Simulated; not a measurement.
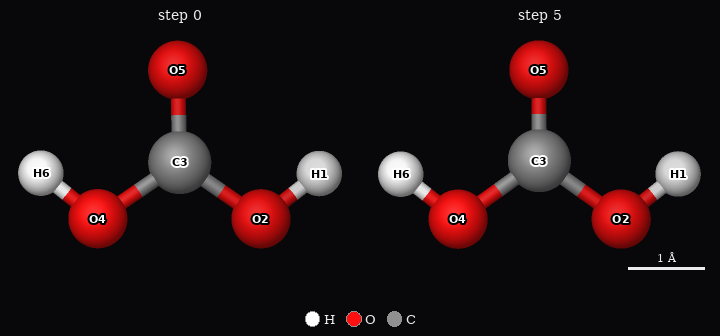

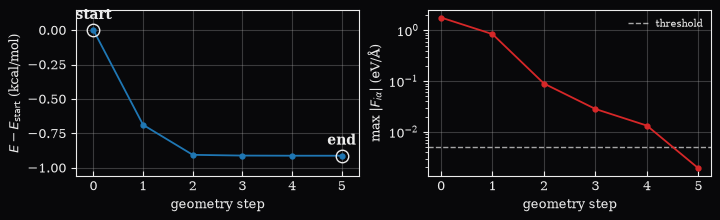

First and last geometry of a relaxation of CH2O3, with the history of the run. A ball-and-stick model, seen face on.



The calculation used RKS PBE0-D4/def2-TZVP. (force threshold 0.005 eV/Å; at most 200 steps)

Read the history and describe the run.

Answer. It converged. The atom that moves furthest after the best rigid fit is C3 (0.025 Å). Largest moves by element: C 0.025 Å, H 0.016 Å, O 0.016 Å. Among the contacts that change: O2–C3 1.309 → 1.331 Å, C3–O5 1.221 → 1.200 Å, H1–O2 0.981 → 0.965 Å, C3–O4 1.320 → 1.331 Å. Bond angles that change, for instance: O4–C3–O5 123.3° → 125.6°, O2–C3–O4 111.0° → 108.9°. Over 5 geometry steps the energy falls by 0.91 kcal/mol. The largest force component goes from 1.8 to 0.0019 eV/Å.

Time and hardware: the PBE0-D4/def2-TZVP relaxation behind this (6 atoms in its input) took 5.5 s of wall time on 4 threads of Arm Neoverse V2. The host was shared, and the program was a development build.
